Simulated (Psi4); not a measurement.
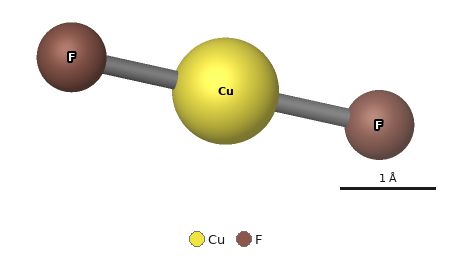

Fig. 1: The structure (ball-and-stick view, seen at an oblique angle). Sticks mark near contacts. Bond lengths as drawn: Cu–F 1.70 Å.

# Single-point calculation, with input and output: CuF2 (part 1 of 2)

CuF2, multiplicity 2, SMILES [F][Cu][F], computed with CCSD(T)/LANL2DZ, UHF, core potentials LANL2DZ (Psi4 1.11).

The geometry comes from this level: GFN2-xTB.

## What the program printed
```
Psi4 1.11 release

   => Loading Basis Set <=

    Name: LANL2DZ
    Role: ORBITAL
    Keyword: BASIS

    !!!  WARNING: ECP capability is in beta. Please check occupations closely.  !!!

         ---------------------------------------------------------
                                   SCF
                              UHF Reference
                        1 Threads,   1525 MiB Core
         ---------------------------------------------------------

  ==> Geometry <==

    Molecular point group: cs
    Full point group: Cs

    Geometry (in Angstrom), charge = 0, multiplicity = 2:

       Center              X                  Y                   Z               Mass
    ------------   -----------------  -----------------  -----------------  -----------------
         CU          -0.000111378384    -0.000118593098     0.000000000000    62.929597720000
         F            0.024658519546     1.700247111995     0.000000000000    18.998403162730
         F           -0.024289593967    -1.699854288667     0.000000000000    18.998403162730

  Running in cs symmetry.

  Rotational constants: A = 8386666.52057  B =      0.15347  C =      0.15347 [cm^-1]
  Rotational constants: A = 251425937062.75824  B =   4601.04362  C =   4601.04354 [MHz]
  Nuclear repulsion =  119.048988107784865

  Charge       = 0
  Multiplicity = 2
  Electrons    = 37
  Nalpha       = 19
  Nbeta        = 18

  ==> Algorithm <==

  SCF Algorithm Type is PK.
  DIIS enabled.
  MOM disabled.
  Fractional occupation disabled.
  Guess Type is SAD.
  Energy threshold   = 1.00e-08
  Density threshold  = 1.00e-08
  Integral threshold = 1.00e-12

  ==> Primary Basis <==

  Basis Set: LANL2DZ
    Blend: LANL2DZ
    Number of shells: 18
    Number of basis functions: 42
    Number of Cartesian functions: 42
    Spherical Harmonics?: false
    Max angular momentum: 2

  Core potential: LANL2DZ
    Number of shells: 3
    Number of ECP primitives: 11
    Number of ECP core electrons: 10
    Max angular momentum: 2

  ==> Integral Setup <==

  Using in-core PK algorithm.
   Calculation information:
      Number of atoms:                   3
      Number of AO shells:              18
      Number of primitives:             48
      Number of atomic orbitals:        42
      Number of basis functions:        42

      Integral cutoff                 1.00e-12
      Number of threads:                 1

  Performing in-core PK
  Using 816312 doubles for integral storage.
  We computed 13738 shell quartets total.
  Whereas there are 14706 unique shell quartets.

  ==> DiskJK: Disk-Based J/K Matrices <==

    J tasked:                  Yes
    K tasked:                  Yes
    wK tasked:                  No
    Memory [MiB]:             1144
    Schwarz Cutoff:          1E-12

  Minimum eigenvalue in the overlap matrix is 9.9021431037E-03.
  Reciprocal condition number of the overlap matrix is 2.4213182380E-03.
    Using symmetric orthogonalization.

  ==> Pre-Iterations <==

  SCF Guess: Superposition of Atomic Densities via on-the-fly atomic UHF (no occupation information).

   -------------------------
    Irrep   Nso     Nmo
   -------------------------
     A'        31      31
     A"        11      11
   -------------------------
    Total      42      42
   -------------------------

  ==> Iterations <==

                        Total Energy        Delta E     RMS |[F,P]|

   @UHF iter SAD:  -392.81420443543436   -3.92814e+02   0.00000e+00
   @UHF iter   1:  -393.75306584855196   -9.38861e-01   2.12047e-02 ADIIS/DIIS
   @UHF iter   2:  -393.84709493402579   -9.40291e-02   1.57940e-02 ADIIS/DIIS
   @UHF iter   3:  -393.95309116664225   -1.05996e-01   3.18882e-03 ADIIS/DIIS
   @UHF iter   4:  -393.96746374950533   -1.43726e-02   9.83196e-04 ADIIS/DIIS
   @UHF iter   5:  -393.96929947485671   -1.83573e-03   4.91323e-04 ADIIS/DIIS
   @UHF iter   6:  -393.96965001634186   -3.50541e-04   1.34608e-04 ADIIS/DIIS
   @UHF iter   7:  -393.96967906052106   -2.90442e-05   4.81549e-05 DIIS
   @UHF iter   8:  -393.96968375714823   -4.69663e-06   1.46620e-05 DIIS
   @UHF iter   9:  -393.96968429089480   -5.33747e-07   7.52108e-06 DIIS
   @UHF iter  10:  -393.96968448357626   -1.92681e-07   6.02477e-06 DIIS
   @UHF iter  11:  -393.96968468695388   -2.03378e-07   5.25362e-06 DIIS
   @UHF iter  12:  -393.96968504469334   -3.57739e-07   3.54502e-06 DIIS
   @UHF iter  13:  -393.96968525186224   -2.07169e-07   1.88553e-06 DIIS
   @UHF iter  14:  -393.96968526659327   -1.47310e-08   1.26426e-06 DIIS
   @UHF iter  15:  -393.96968527255666   -5.96339e-09   1.16837e-06 DIIS
   @UHF iter  16:  -393.96968528080828   -8.25162e-09   1.09599e-06 DIIS
   @UHF iter  17:  -393.96968529666242   -1.58541e-08   9.43911e-07 DIIS
   @UHF iter  18:  -393.96968533075335   -3.40909e-08   4.52027e-07 DIIS
   @UHF iter  19:  -393.96968533723918   -6.48583e-09   1.30950e-07 DIIS
   @UHF iter  20:  -393.96968533740181   -1.62629e-10   5.14820e-08 DIIS
   @UHF iter  21:  -393.96968533740824   -6.42331e-12   1.99817e-08 DIIS
   @UHF iter  22:  -393.96968533740892   -6.82121e-13   7.32449e-09 DIIS
  Energy and wave function converged.

  ==> Post-Iterations <==

   @Spin Contamination Metric:   4.164227588E-03
   @S^2 Expected:                7.500000000E-01
   @S^2 Observed:                7.541642276E-01
   @S   Expected:                5.000000000E-01
   @S   Observed:                5.000000000E-01

    Orbital Energies [Eh]
    ---------------------

    Alpha Occupied:

       1Ap   -26.223778     2Ap   -26.223685     3Ap    -5.433394
       4Ap    -3.830891     1App   -3.741864     5Ap    -3.741863
       6Ap    -1.518232     7Ap    -1.502421     8Ap    -0.915070
       2App   -0.871448     9Ap    -0.871448    10Ap    -0.822499
       3App   -0.822499    11Ap    -0.598747    12Ap    -0.597507
       4App   -0.594949    13Ap    -0.594949     5App   -0.572586
      14Ap    -0.572586

    Alpha Virtual:

      15Ap     0.034690     6App    0.042489    16Ap     0.042489
      17Ap     0.081386     7App    0.152783    18Ap     0.152783
      19Ap     0.327445    20Ap     0.363586    21Ap     0.869276
       8App    0.869276     9App    0.941777    22Ap     0.941778
      23Ap     1.063645    24Ap     1.177347    10App    1.216841
      25Ap     1.216841    11App    1.256999    26Ap     1.256999
      27Ap     1.540465    28Ap     2.093565    29Ap     2.121998
      30Ap     3.562190    31Ap    28.975514

    Beta Occupied:

       1Ap   -26.223602     2Ap   -26.223511     3Ap    -5.326090
       4Ap    -3.669784     1App   -3.669783     5Ap    -3.593970
       6Ap    -1.513959     7Ap    -1.501391     2App   -0.840001
       8Ap    -0.840001     9Ap    -0.773516     3App   -0.773516
      10Ap    -0.657065     4App   -0.595068    11Ap    -0.595068
      12Ap    -0.594632     5App   -0.570504    13Ap    -0.570504

    Beta Virtual:

      14Ap    -0.013150     6App    0.043426    15Ap     0.043426
      16Ap     0.081473     7App    0.160905    17Ap     0.160905
      18Ap     0.185349    19Ap     0.329716    20Ap     0.418027
      21Ap     0.883910     8App    0.883910     9App    0.948660
      22Ap     0.948660    23Ap     1.076862    24Ap     1.180888
      10App    1.216791    25Ap     1.216791    11App    1.259270
      26Ap     1.259270    27Ap     1.616857    28Ap     2.100090
      29Ap     2.123699    30Ap     3.574009    31Ap    28.999173

    Final Occupation by Irrep:
             Ap   App
    DOCC [    13,    5 ]
    SOCC [     1,    0 ]
    NA   [    14,    5 ]
    NB   [    13,    5 ]

  @UHF Final Energy:  -393.96968533740892

   => Energetics <=

    Nuclear Repulsion Energy =            119.0489881077848651
    One-Electron Energy =                -867.4549673188610086
    Two-Electron Energy =                 354.4362938736671822
    Total Energy =                       -393.9696853374089187

  UHF NO Occupations:
  HONO-2 :   12 Ap 1.9999585
  HONO-1 :   13 Ap 1.9981323
  HONO-0 :   14 Ap 1.0000000
  LUNO+0 :   15 Ap 0.0018677
  LUNO+1 :   16 Ap 0.0000415
  LUNO+2 :    6App 0.0000415
  LUNO+3 :    7App 0.0000342

Computation Completed

Properties will be evaluated at   0.000000,   0.000000,   0.000000 [a0]

Properties computed using the SCF density matrix

 Multipole Moments:

 ------------------------------------------------------------------------------------
     Multipole            Electronic (a.u.)      Nuclear  (a.u.)        Total (a.u.)
 ------------------------------------------------------------------------------------

 L = 1.  Multiply by 2.5417464519 to convert [e a0] to [Debye]
 Dipole X            :         -0.0030805            0.0022755           -0.0008050
 Dipole Y            :         -0.0033571            0.0024229           -0.0009342
 Dipole Z            :          0.0000000            0.0000000            0.0000000
 Magnitude           :                                                    0.0012332

 ------------------------------------------------------------------------------------

	total time  =          1 seconds =       0.02 minutes
 MINTS: Wrapper to libmints.

   Calculation information:
      Number of threads:                 1
      Number of atoms:                   3
      Number of AO shells:              18
      Number of SO shells:              18
      Number of primitives:             48
      Number of atomic orbitals:        42
      Number of basis functions:        42

      Number of irreps:                  2
      Integral cutoff                 1.00e-12
      Number of functions per irrep: [  31   11 ]

 OEINTS: Overlap, kinetic, potential, dipole, and quadrupole integrals
         stored in file 35.

      Computing two-electron integrals...done
      Computed 190534 non-zero two-electron integrals.
        Stored in file 33.

	Wfn Parameters:
	--------------------
	Wavefunction         = CCSD_T
	Number of irreps     = 2
	Number of MOs        = 42
	Number of active MOs = 42
	AO-Basis             = NONE
	Semicanonical        = false
	Reference            = UHF
	Print Level          = 1

	IRREP	# MOs	# FZDC	# DOCC	# SOCC	# VIRT	# FZVR
	-----	-----	------	------	------	------	------
	 Ap	   31	    0	    13	    1	    17	    0
	 App	   11	    0	    5	    0	    6	    0
	Transforming integrals...
	IWL integrals will be deleted.
	(OO|OO)...
	Presorting SO-basis two-electron integrals.
	Sorting File: SO Ints (nn|nn) nbuckets = 1
	Constructing frozen core operators
	Starting AA/AB first half-transformation.
	Sorting AA/AB half-transformed integrals.
	Starting BB first half-transformation.
	Sorting BB half-transformed integrals.
	First half integral transformation complete.
	Starting AA second half-transformation.
	Starting AB second half-transformation.
	Starting BB second half-transformation.
	Two-electron integral transformation complete.
	(OO|OV)...
	Starting AA second half-transformation.
	Starting AB second half-transformation.
	Starting BB second half-transformation.
	Two-electron integral transformation complete.
	(OO|VV)...
	Starting AA second half-transformation.
	Starting AB second half-transformation.
	Starting BB second half-transformation.
	Two-electron integral transformation complete.
	(OV|OO)...
	Starting AA/AB first half-transformation.
	Sorting AA/AB half-transformed integrals.
	Starting BB first half-transformation.
	Sorting BB half-transformed integrals.
	First half integral transformation complete.
	Starting AA second half-transformation.
	Starting AB second half-transformation.
	Starting BB second half-transformation.
	Two-electron integral transformation complete.
	(OV|OV)...
	Starting AA second half-transformation.
	Starting AB second half-transformation.
	Starting BB second half-transformation.
	Two-electron integral transformation complete.
	(OV|VV)...
	Starting AA second half-transformation.
	Starting AB second half-transformation.
	Starting BB second half-transformation.
	Two-electron integral transformation complete.
	(VV|OO)...
	Starting AA/AB first half-transformation.
	Sorting AA/AB half-transformed integrals.
	Starting BB first half-transformation.
	Sorting BB half-transformed integrals.
	First half integral transformation complete.
	Starting AA second half-transformation.
	Starting AB second half-transformation.
	Starting BB second half-transformation.
	Two-electron integral transformation complete.
	(VV|OV)...
	Starting AA second half-transformation.
	Starting AB second half-transformation.
	Starting BB second half-transformation.
	Two-electron integral transformation complete.
	(VV|VV)...
	Starting AA second half-transformation.
	Starting AB second half-transformation.
	Starting BB second half-transformation.
	Two-electron integral transformation complete.
	Frozen core energy     =      0.00000000000000

	Size of irrep 0 of <AB|CD> integrals:      0.023 (MW) /      0.182 (MB)
	Size of irrep 1 of <AB|CD> integrals:      0.010 (MW) /      0.083 (MB)
	Total:                                     0.033 (MW) /      0.266 (MB)

	Size of irrep 0 of <ab|cd> integrals:      0.028 (MW) /      0.226 (MB)
	Size of irrep 1 of <ab|cd> integrals:      0.012 (MW) /      0.093 (MB)
	Total:                                     0.040 (MW) /      0.319 (MB)
```

The Psi4 run behind this (3 atoms in its input) took 17 s of wall time on one thread of Intel Xeon Platinum 8488C (Sapphire Rapids). Command: `psi4 cuf2.in cuf2.out -n 1`. The host was shared with other jobs.
